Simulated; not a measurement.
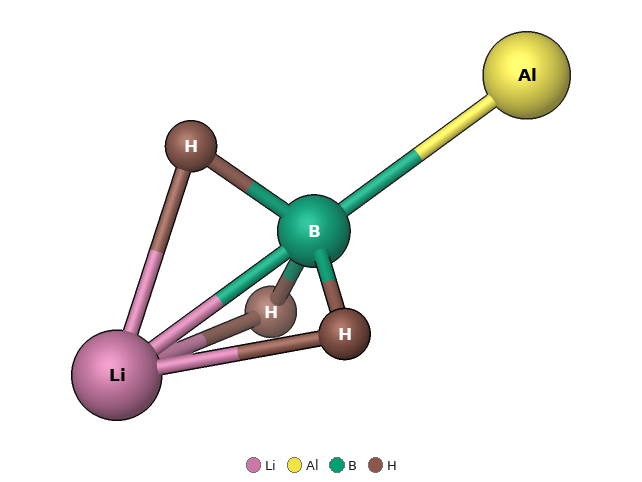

The computed structure is the end point of a PBE0-D4/def2-TZVP optimisation. No frequency run is at hand to confirm it as a minimum. Method: RKS PBE0-D4/def2-TZVPP.

Question: Give the HOMO energy (Kohn–Sham orbital) at this level.

Answer: −4.02 eV.

Question: What is the LUMO energy (Kohn–Sham orbital)?

Answer: −1.37 eV.

Cost: the PBE0-D4/def2-TZVPP run behind this (6 atoms in its input) took 1.7 s of wall time on 2 threads of Intel Xeon Platinum 8175M. The host was shared, and the program was a development build.
